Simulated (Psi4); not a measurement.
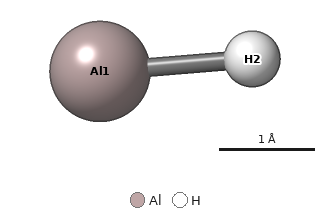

Fig. 1: The structure as given in the input (ball-and-stick view, seen at a tilt; atoms are numbered from 1 in the order of the input). Sticks mark near contacts. Bond lengths as drawn: Al–H 1.63 Å.

**Run report: AlH, geometry relaxation (part 1 of 3)**

System: AlH, SMILES [AlH].
Method: BP86/6-311G**, RKS (Psi4 1.11).

The atoms were displaced at random from an optimised geometry.

Input file (calc.py):
```python
import psi4

psi4.set_memory(1600000000)
psi4.set_num_threads(1)
psi4.core.set_output_file('output.dat', False)

m = psi4.geometry("""
0 1
Al
H 1 1.625476
units angstrom
symmetry c1
""")

psi4.set_options({
    'basis': '6-311G**',
    'geom_maxiter': 60,
})

e_tot, wfn = psi4.optimize('bp86', molecule=m, return_wfn=True)
print(f'total energy {e_tot:.8f} hartree = {e_tot * 27.211386:.5f} eV')
m.save_xyz_file('final.xyz', False)
```

Run on 1 thread of Intel Xeon @ 2.50GHz (Skylake/Cascade Lake), 12 GiB of memory available, shared host.

Command:
```bash
python calc.py
```

The program's output:
```
gradient() will perform analytic gradient computation.

   => Loading Basis Set <=

    Name: 6-311G**
    Role: ORBITAL
    Keyword: BASIS

         ---------------------------------------------------------
                                   SCF
                              RKS Reference
                        1 Threads,   1525 MiB Core
         ---------------------------------------------------------

  ==> Geometry <==

    Molecular point group: c1
    Full point group: C_inf_v

    Geometry (in Angstrom), charge = 0, multiplicity = 1:

       Center              X                  Y                   Z               Mass
    ------------   -----------------  -----------------  -----------------  -----------------
         AL           0.000000000000     0.000000000000    -0.058529212300    26.981538530000
         H            0.000000000000     0.000000000000     1.566946787700     1.007825032230

  Running in c1 symmetry.

  Rotational constants: A = ************  B =      6.56714  C =      6.56714 [cm^-1]
  Rotational constants: A = ************  B = 196878.02690  C = 196878.02690 [MHz]
  Nuclear repulsion =    4.232177982763204

  Charge       = 0
  Multiplicity = 1
  Electrons    = 14
  Nalpha       = 7
  Nbeta        = 7

  ==> Algorithm <==

  SCF Algorithm Type is DF.
  DIIS enabled.
  MOM disabled.
  Fractional occupation disabled.
  Guess Type is SAD.
  Energy threshold   = 1.00e-08
  Density threshold  = 1.00e-08
  Integral threshold = 1.00e-12

  ==> Primary Basis <==

  Basis Set: 6-311G**
    Blend: 6-311G**
    Number of shells: 16
    Number of basis functions: 32
    Number of Cartesian functions: 33
    Spherical Harmonics?: true
    Max angular momentum: 2

  ==> DFT Potential <==

   => LibXC <=

    Version 7.1.2

   => Composite Functional: BP86 <=

    BP86 GGA Exchange-Correlation Functional

    Deriv               =              1
    GGA                 =           TRUE
    Meta                =          FALSE

    Exchange Hybrid     =          FALSE
    MP2 Hybrid          =          FALSE

   => Exchange Functionals <=

    1.0000     XC_GGA_X_B88

   => Correlation Functionals <=

    1.0000     XC_GGA_C_P86

   => LibXC Density Thresholds  <==

    XC_GGA_C_P86:  1.00E-15
    XC_GGA_X_B88:  1.00E-15

   => Molecular Quadrature <=

    Radial Scheme          =       TREUTLER
    Pruning Scheme         =           NONE
    Nuclear Scheme         =       TREUTLER

    Blocking Scheme        =         OCTREE
    BS radius alpha        =              1
    Pruning alpha          =              1
    Radial Points          =             75
    Spherical Points       =            302
    Total Points           =          43814
    Total Blocks           =            403
    Max Points             =            255
    Max Functions          =             32
    Weights Tolerance      =       1.00E-15

   => Loading Basis Set <=

    Name: (6-311G** AUX)
    Role: JKFIT
    Keyword: DF_BASIS_SCF

  ==> Integral Setup <==

  DFHelper Memory: AOs need 0.002 GiB; user supplied 1.083 GiB.
  SCF_SUBTYPE=INCORE selected. In-core MEM_DF algorithm will be used.
  Using in-core AOs.

  ==> MemDFJK: Density-Fitted J/K Matrices <==

    J tasked:                   Yes
    K tasked:                    No
    wK tasked:                   No
    Memory [MiB]:              1108
    Algorithm:                 Core
    Schwarz Cutoff:           1E-12
    Mask sparsity (%):       0.0000
    Fitting Condition:        1E-10

   => Auxiliary Basis Set <=

  Basis Set: (6-311G** AUX)
    Blend: CC-PVTZ-JKFIT
    Number of shells: 47
    Number of basis functions: 151
    Number of Cartesian functions: 180
    Spherical Harmonics?: true
    Max angular momentum: 4

  Cached 100.0% of DFT collocation blocks in 0.035 [GiB].

  Minimum eigenvalue in the overlap matrix is 3.2248819286E-02.
  Reciprocal condition number of the overlap matrix is 8.3154389329E-03.
    Using symmetric orthogonalization.

  ==> Pre-Iterations <==

  SCF Guess: Superposition of Atomic Densities via on-the-fly atomic UHF (no occupation information).

   -------------------------
    Irrep   Nso     Nmo
   -------------------------
     A         32      32
   -------------------------
    Total      32      32
   -------------------------

  ==> Iterations <==

                           Total Energy        Delta E     RMS |[F,P]|

   @DF-RKS iter SAD:  -242.67574538893808   -2.42676e+02   0.00000e+00
   @DF-RKS iter   1:  -242.95795578401862   -2.82210e-01   8.81713e-03 DIIS/ADIIS
   @DF-RKS iter   2:  -242.97916465447693   -2.12089e-02   6.07148e-03 DIIS/ADIIS
   @DF-RKS iter   3:  -242.99735597494811   -1.81913e-02   5.25499e-04 DIIS/ADIIS
   @DF-RKS iter   4:  -242.99771670513192   -3.60730e-04   2.33070e-04 DIIS/ADIIS
   @DF-RKS iter   5:  -242.99776806983317   -5.13647e-05   1.27780e-05 DIIS
   @DF-RKS iter   6:  -242.99776825777360   -1.87940e-07   1.49391e-06 DIIS
   @DF-RKS iter   7:  -242.99776825158671    6.18689e-09   3.16145e-07 DIIS
   @DF-RKS iter   8:  -242.99776825168081   -9.41043e-11   1.65259e-08 DIIS
   @DF-RKS iter   9:  -242.99776825168149   -6.82121e-13   1.84780e-09 DIIS
  Energy and wave function converged.

  ==> Post-Iterations <==

   Electrons on quadrature grid:
      Ntotal   =   13.9999993719 ; deviation = -6.281e-07

    Orbital Energies [Eh]
    ---------------------

    Doubly Occupied:

       1A    -55.417755     2A     -3.941621     3A     -2.547570
       4A     -2.547570     5A     -2.538010     6A     -0.333996
       7A     -0.182946

    Virtual:

       8A     -0.096293     9A     -0.096293    10A      0.032613
      11A      0.093011    12A      0.096075    13A      0.096075
      14A      0.137024    15A      0.345873    16A      0.412959
      17A      0.412959    18A      0.423672    19A      0.423672
      20A      0.597981    21A      0.624168    22A      0.624168
      23A      0.651221    24A      1.394928    25A      1.394928
      26A      1.837417    27A      2.454007    28A      3.938893
      29A      7.702673    30A      7.702673    31A      7.854161
      32A    119.267149

    Final Occupation by Irrep:
              A
    DOCC [     7 ]
    NA   [     7 ]
    NB   [     7 ]

  @DF-RKS Final Energy:  -242.99776825168149

   => Energetics <=

    Nuclear Repulsion Energy =              4.2321779827632042
    One-Electron Energy =                -345.9325183365006069
    Two-Electron Energy =                 117.6810743027782280
    DFT Exchange-Correlation Energy =     -18.9785022007223425
    Empirical Dispersion Energy =           0.0000000000000000
    VV10 Nonlocal Energy =                  0.0000000000000000
    Total Energy =                       -242.9977682516814923

Computation Completed

Properties will be evaluated at   0.000000,   0.000000,   0.000000 [a0]

Properties computed using the SCF density matrix

 Multipole Moments:

 ------------------------------------------------------------------------------------
     Multipole            Electronic (a.u.)      Nuclear  (a.u.)        Total (a.u.)
 ------------------------------------------------------------------------------------

 L = 1.  Multiply by 2.5417464519 to convert [e a0] to [Debye]
 Dipole X            :         -0.0000000            0.0000000           -0.0000000
 Dipole Y            :          0.0000000            0.0000000            0.0000000
 Dipole Z            :         -1.5121488            1.5232459            0.0110972
 Magnitude           :                                                    0.0110972

 ------------------------------------------------------------------------------------

	total time  =          2 seconds =       0.03 minutes

         ------------------------------------------------------------
                                   SCF GRAD
         ------------------------------------------------------------

  ==> Geometry <==

    Molecular point group: c1
    Full point group: C_inf_v

    Geometry (in Angstrom), charge = 0, multiplicity = 1:

       Center              X                  Y                   Z               Mass
    ------------   -----------------  -----------------  -----------------  -----------------
         AL           0.000000000000     0.000000000000    -0.058529212300    26.981538530000
         H            0.000000000000     0.000000000000     1.566946787700     1.007825032230

  Nuclear repulsion =    4.232177982763205

  ==> Basis Set <==

  Basis Set: 6-311G**
    Blend: 6-311G**
    Number of shells: 16
    Number of basis functions: 32
    Number of Cartesian functions: 33
    Spherical Harmonics?: true
    Max angular momentum: 2

  ==> DFJKGrad: Density-Fitted SCF Gradients <==

    Gradient:                    1
    J tasked:                  Yes
    K tasked:                   No
    wK tasked:                  No
    Integrals threads:           1
    Memory [MiB]:             1144
    Schwarz Cutoff:          1E-12
    Fitting Condition:       1E-10

   => Auxiliary Basis Set <=

  Basis Set: (6-311G** AUX)
    Blend: CC-PVTZ-JKFIT
    Number of shells: 47
    Number of basis functions: 151
    Number of Cartesian functions: 180
    Spherical Harmonics?: true
    Max angular momentum: 4

   => Molecular Quadrature <=

    Radial Scheme          =       TREUTLER
    Pruning Scheme         =           NONE
    Nuclear Scheme         =       TREUTLER

    Blocking Scheme        =         OCTREE
    BS radius alpha        =              1
    Pruning alpha          =              1
    Radial Points          =             75
    Spherical Points       =            302
    Total Points           =          43814
    Total Blocks           =            403
    Max Points             =            255
    Max Functions          =             32
    Weights Tolerance      =       1.00E-15

  -Total Gradient:
     Atom            X                  Y                   Z
    ------   -----------------  -----------------  -----------------
       1        0.000000000000    -0.000000000000     0.011452304810
       2        0.000000000000    -0.000000000000    -0.011453024136

	total time  =          0 seconds =       0.00 minutes

    			-----------------------------------------

    			 OPTKING 3.0: for geometry optimizations

    			        with contributions from

    			-----------------------------------------

	                            ===> Fragment 1 <==

	 Z (Atomic Numbers)          Masses                          Geom
	      13.000000            26.981539          0.00000000  0.00000000 -0.11060418
	       1.000000             1.007825          0.00000000  0.00000000  2.96110028

	 - Coordinate -           - BOHR/RAD -       - ANG/DEG -
	 R(1,2)           =         3.071704           1.625476

	        --- Internal Coordinate Step in ANG or DEG, aJ/ANG or AJ/DEG ---
	-------------------------------------------------------------------------------
	           Coordinate      Previous         Force          Change          New
	           ----------      --------        ------          ------        ------
	               R(1,2)       1.62548        0.09436        0.04861       1.67409
	-------------------------------------------------------------------------------

	                                 ==> Convergence Check <==

	Measures of convergence in internal coordinates in au.

	Criteria marked as inactive (o), active & met (*), and active & unmet ( ).

	----------------------------------------------------------------------------------------------~
	   Step    Total Energy     Delta E     Max Force     RMS Force      Max Disp      RMS Disp   ~
	----------------------------------------------------------------------------------------------~
	  Convergence Criteria     1.00e-06 *    3.00e-04 *             o    1.20e-03 *             o~
	----------------------------------------------------------------------------------------------~
	     1    -242.99776825   -2.43e+02      1.15e-02      1.15e-02 o    9.19e-02      9.19e-02 o  ~
	----------------------------------------------------------------------------------------------

Next Geometry in Ang
	Fragment 1 (Ang)

	   Al   0.0000000000   0.0000000000  -0.0828355887
	    H   0.0000000000   0.0000000000   1.5912531641

    Structure for next step:
    Molecular point group: c1
    Full point group: C_inf_v

    Geometry (in Angstrom), charge = 0, multiplicity = 1:

    AL
    H             1    1.674089

gradient() will perform analytic gradient computation.

  ==> Geometry <==

    Molecular point group: c1
    Full point group: C_inf_v

    Geometry (in Angstrom), charge = 0, multiplicity = 1:

       Center              X                  Y                   Z               Mass
    ------------   -----------------  -----------------  -----------------  -----------------
         AL           0.000000000000     0.000000000000    -0.060279632563    26.981538530000
         H            0.000000000000     0.000000000000     1.613809120198     1.007825032230

  Running in c1 symmetry.

  Rotational constants: A = ************  B =      6.19128  C =      6.19128 [cm^-1]
  Rotational constants: A = ************  B = 185610.01853  C = 185610.01853 [MHz]
  Nuclear repulsion =    4.109282573796080

  Charge       = 0
  Multiplicity = 1
  Electrons    = 14
  Nalpha       = 7
  Nbeta        = 7

  ==> Algorithm <==

  SCF Algorithm Type is DF.
  DIIS enabled.
  MOM disabled.
  Fractional occupation disabled.
  Guess Type is READ.
  Energy threshold   = 1.00e-08
  Density threshold  = 1.00e-08
  Integral threshold = 1.00e-12

   => Molecular Quadrature <=

    Radial Scheme          =       TREUTLER
    Pruning Scheme         =           NONE
    Nuclear Scheme         =       TREUTLER

    Blocking Scheme        =         OCTREE
    BS radius alpha        =              1
    Pruning alpha          =              1
    Radial Points          =             75
    Spherical Points       =            302
    Total Points           =          43819
    Total Blocks           =            400
    Max Points             =            255
    Max Functions          =             32
    Weights Tolerance      =       1.00E-15

   => Loading Basis Set <=

    Name: 6-311G**
    Role: ORBITAL
    Keyword: BASIS

  Reading orbitals from file scr/output.180.npy, no projection.

   => Auxiliary Basis Set <=

  Basis Set: (6-311G** AUX)
    Blend: CC-PVTZ-JKFIT
    Number of shells: 47
    Number of basis functions: 151
    Number of Cartesian functions: 180
    Spherical Harmonics?: true
    Max angular momentum: 4

  Cached 100.0% of DFT collocation blocks in 0.035 [GiB].

  Minimum eigenvalue in the overlap matrix is 3.3941893164E-02.
  Reciprocal condition number of the overlap matrix is 8.8404811773E-03.
    Using symmetric orthogonalization.

  ==> Pre-Iterations <==

  SCF Guess: Orbitals guess was supplied from a previous computation.

   -------------------------------------------------------
    Irrep   Nso     Nmo     Nalpha   Nbeta   Ndocc  Nsocc
   -------------------------------------------------------
     A         32      32       7       7       7       0
   -------------------------------------------------------
    Total      32      32       7       7       7       0
   -------------------------------------------------------

  ==> Iterations <==

                           Total Energy        Delta E     RMS |[F,P]|

   @DF-RKS iter   0:  -242.99472522500216   -2.42995e+02   1.70568e-03
   @DF-RKS iter   1:  -242.99829909733651   -3.57387e-03   2.02831e-04 DIIS/ADIIS
   @DF-RKS iter   2:  -242.99830387560141   -4.77826e-06   2.02836e-04 DIIS/ADIIS
   @DF-RKS iter   3:  -242.99835624696755   -5.23714e-05   8.15137e-06 DIIS
   @DF-RKS iter   4:  -242.99835630815150   -6.11840e-08   2.13415e-06 DIIS
   @DF-RKS iter   5:  -242.99835630913660   -9.85096e-10   4.49104e-07 DIIS
   @DF-RKS iter   6:  -242.99835630932816   -1.91562e-10   2.16445e-08 DIIS
   @DF-RKS iter   7:  -242.99835630932881   -6.53699e-13   2.95312e-09 DIIS
  Energy and wave function converged.

  ==> Post-Iterations <==

   Electrons on quadrature grid:
      Ntotal   =   13.9999992565 ; deviation = -7.435e-07

    Final Occupation by Irrep:
              A
    DOCC [     7 ]
    NA   [     7 ]
    NB   [     7 ]

  @DF-RKS Final Energy:  -242.99835630932881

   => Energetics <=

    Nuclear Repulsion Energy =              4.1092825737960803
    One-Electron Energy =                -345.6722359113936704
    Two-Electron Energy =                 117.5349915045161566
    DFT Exchange-Correlation Energy =     -18.9703944762473498
    Empirical Dispersion Energy =           0.0000000000000000
    VV10 Nonlocal Energy =                  0.0000000000000000
    Total Energy =                       -242.9983563093288126

Computation Completed

Properties will be evaluated at   0.000000,   0.000000,   0.000000 [a0]

Properties computed using the SCF density matrix

 Multipole Moments:

 ------------------------------------------------------------------------------------
     Multipole            Electronic (a.u.)      Nuclear  (a.u.)        Total (a.u.)
 ------------------------------------------------------------------------------------

 L = 1.  Multiply by 2.5417464519 to convert [e a0] to [Debye]
 Dipole X            :          0.0000000            0.0000000            0.0000000
 Dipole Y            :         -0.0000000            0.0000000           -0.0000000
 Dipole Z            :         -1.6314736            1.5688013           -0.0626723
 Magnitude           :                                                    0.0626723
```

The Psi4 run behind this (2 atoms in its input) took 9.3 s (wall time) on one thread of Intel Xeon Platinum 8259CL (Skylake/Cascade Lake). The machine was shared, so the time is rough.
